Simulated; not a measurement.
# Atoms in BN

BN in the cubic space group Fm3̄m, a = 3.482 Å. Cell and atoms were relaxed with PBEsol.

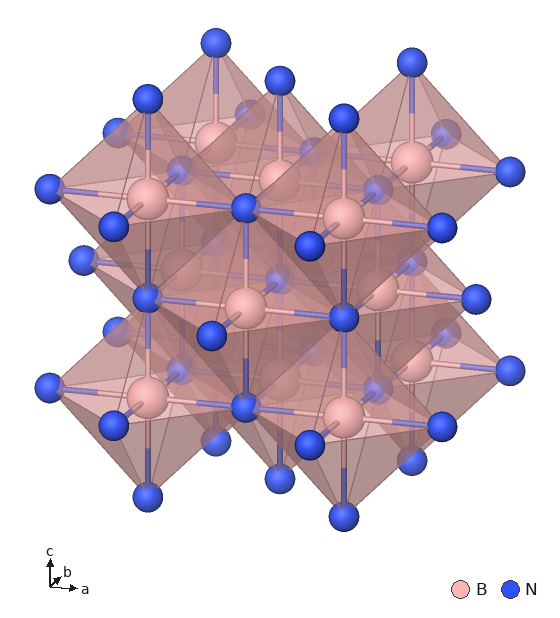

The B atoms sit inside the shaded polyhedra. The frame is the conventional cell. Atoms beyond the cell are drawn where they complete the neighbours of those inside.

Each B has six N neighbours, 1.74 Å away, at the corners of a regular octahedron. The BN₆ octahedra share edges and corners with one another. Each N is bound to six B. Taken together, the bonds run through the whole crystal in three dimensions.

The conventional cell holds 4 formula units in 42.2 Å³, which makes a density of 3.90 g/cm³. The structure was constructed for the calculation and doesn't come from an experiment.

Run time: 1.3 s on 4 threads of Intel Xeon Platinum 8375C at 2.90GHz (Ice Lake), shared host (cell relaxation, PBEsol, BN, 2 atoms, k-mesh 12×12×12, cutoff 420 eV).
